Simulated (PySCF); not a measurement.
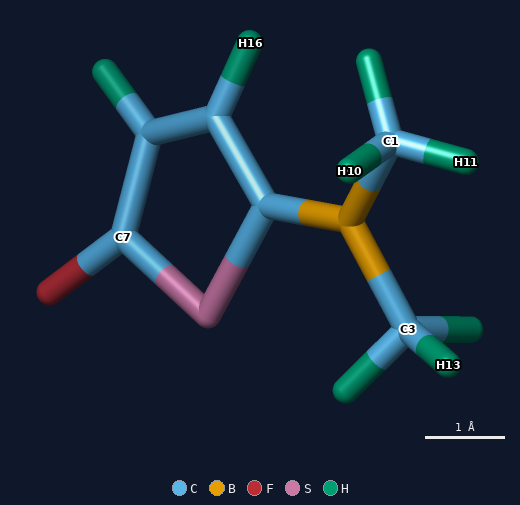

*The structure (stick view, seen at a tilt; atoms are numbered from 1 in the order of the input).*

Bond lengths as drawn: B–C 1.58 to 1.60 Å, C–C 1.34 to 1.37 Å, C–F 1.35 Å, C–H 1.03 to 1.16 Å and C–S 1.70 to 1.74 Å.

NMR shielding calculation, with input and output: C$_{6}$H$_{8}$BFS

The run: NMR shielding calculation of C$_{6}$H$_{8}$BFS, SMILES CB(C)c1ccc(F)s1. Method and program: GIAO PBE0/pcSseg-1 NMR shielding, non-relativistic, gas phase (PySCF 2.14.0).

The geometry comes from this level: GFN2-xTB, MD frame at 800 fs, 600 K. It belongs to a series of runs on one base structure; here: MD frame at 800 fs, 600 K. Figures and captions count atoms from 1; the log counts them from 0 in places.

The program's output:
```
coarse grid: 15272 points
cycle   1  E = -755.5261487524  dE =  1.443e+00  |g| = 6.567e-01  |ddm| = 3.901e+00
cycle   2  E = -755.4022703185  dE =  1.239e-01  |g| = 9.751e-01  |ddm| = 1.298e+00
cycle   3  E = -755.6189386700  dE = -2.167e-01  |g| = 1.794e-01  |ddm| = 9.271e-01
cycle   4  E = -755.6270616048  dE = -8.123e-03  |g| = 5.499e-02  |ddm| = 2.278e-01
cycle   5  E = -755.6276842347  dE = -6.226e-04  |g| = 2.296e-02  |ddm| = 7.431e-02
cycle   6  E = -755.6278153827  dE = -1.311e-04  |g| = 5.181e-03  |ddm| = 3.043e-02
cycle   7  E = -755.6278214501  dE = -6.067e-06  |g| = 1.968e-03  |ddm| = 5.971e-03
final grid: 144784 points
cycle   8  E = -755.6877618184  dE = -3.728e-05  |g| = 8.581e-03  |ddm| = 3.065e-02
cycle   9  E = -755.6877490551  dE =  1.276e-05  |g| = 1.114e-02  |ddm| = 1.774e-02
cycle  10  E = -755.6877796674  dE = -3.061e-05  |g| = 1.322e-03  |ddm| = 1.174e-02
cycle  11  E = -755.6877800984  dE = -4.310e-07  |g| = 3.582e-04  |ddm| = 1.925e-03
cycle  12  E = -755.6877801275  dE = -2.907e-08  |g| = 1.131e-04  |ddm| = 3.837e-04
cycle  13  E = -755.6877801301  dE = -2.613e-09  |g| = 4.887e-05  |ddm| = 1.360e-04
cycle  14  E = -755.6877801307  dE = -5.916e-10  |g| = 1.534e-05  |ddm| = 6.410e-05
```

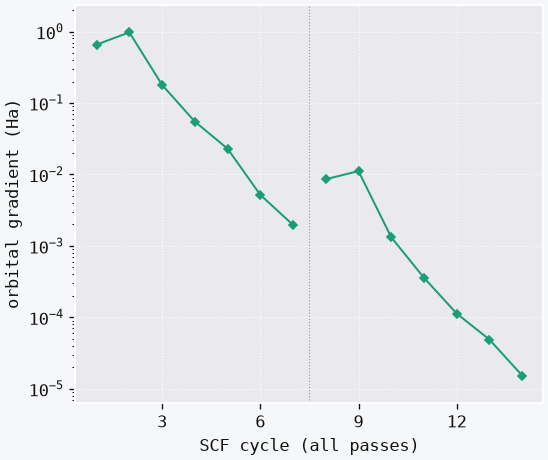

*Convergence of the self-consistent field: orbital gradient against the SCF cycle. The dotted line marks the change from a coarse to the final integration grid.*

The first 7 cycles use a coarse grid, the final grid takes over at cycle 8, and the field converges after 14 cycles in all.

```
converged SCF energy = -755.6877801307

GIAO shielding tensors (ppm)
atom      isotropic    diamagn.    paramagn.     s11        s22        s33       span
  0 C      176.382     253.764     -77.383    141.251    186.938    200.955     59.704
  1 B       27.410     186.074    -158.664    -43.937      9.632    116.533    160.470
  2 C      159.512     255.958     -96.445    149.613    152.739    176.186     26.573
  3 C       38.790     259.381    -220.591    -39.609     30.194    125.785    165.394
  4 C       54.986     255.144    -200.158    -27.641     31.983    160.615    188.256
  5 C       78.107     256.891    -178.784     19.308     64.962    150.051    130.742
  6 C       -2.381     264.248    -266.629    -71.827     14.781     49.903    121.730
  7 F      281.044     470.521    -189.477    176.928    267.365    398.840    221.912
  8 S      273.424    1058.847    -785.422    118.209    266.976    435.087    316.878
  9 H       31.649      28.859       2.790     28.557     29.480     36.909      8.352
 10 H       31.221      32.006      -0.785     27.208     30.829     35.626      8.418
 11 H       30.157      31.325      -1.168     24.807     29.507     36.156     11.349
 12 H       28.984      27.740       1.244     25.217     27.784     33.951      8.735
 13 H       29.339      31.071      -1.732     25.450     28.623     33.943      8.493
 14 H       28.729      30.662      -1.933     22.202     30.206     33.779     11.577
 15 H       24.790      33.972      -9.182     21.349     24.979     28.041      6.692
 16 H       24.121      27.755      -3.635     20.602     23.611     28.149      7.546
```

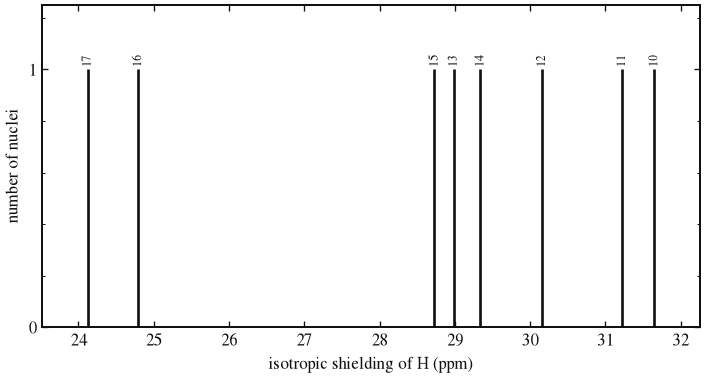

*Isotropic shieldings of the hydrogen nuclei in this fixed geometry, labelled by atom number; shielding grows to the right, so chemical shift grows to the left.*

The least shielded is H17 (24.1 ppm), the most shielded H10 (31.6 ppm).

This output came from the following input.

Input file:
```
{"job": {"kind": "nmr", "xc": "PBE0", "basis": "pcSseg-1", "pop": false}, "charge": 0, "multiplicity": 1}
C     -2.595300     0.535200     1.704900
B     -1.414800     1.029600     0.741900
C     -1.862700     2.054400    -0.367300
C      0.118600     0.575300     0.623900
C      0.796700    -0.455000     1.227500
C      2.098700    -0.533300     0.911900
C      2.539400     0.650200     0.403300
F      3.746700     1.186900     0.132300
S      1.269000     1.646500    -0.120900
H     -2.648200     1.358800     2.390900
H     -3.497200     0.666000     1.227500
H     -2.331200    -0.388000     2.194600
H     -2.782800     2.741200    -0.248700
H     -2.023000     1.516400    -1.355300
H     -0.959400     2.760300    -0.538400
H      0.246100    -1.278500     1.592300
H      2.836400    -1.350500     1.206000
```

The first line tells a small driver script what to run in PySCF; the rest is the geometry in Å.

Launched with:
```bash
OMP_NUM_THREADS=1 python <driver script> task.json out
```

Results in brief:

- outcome: converged
- total energy: −755.687780 hartree
- HOMO: −6.94 eV
- LUMO: −1.55 eV
- dipole moment: 1.24 D
- isotropic shielding, C: −2.4 to 176.4 ppm
- isotropic shielding, B: 27.4 ppm
- isotropic shielding, F: 281.0 ppm
- isotropic shielding, S: 273.4 ppm
- isotropic shielding, H: 24.1 to 31.6 ppm
- hardware: 1 CPU thread, shared host
- wall time: 79 s
- peak memory: 1 GiB

Hardware: one thread of Intel Xeon at 2.5 GHz. The machine was shared with other jobs.
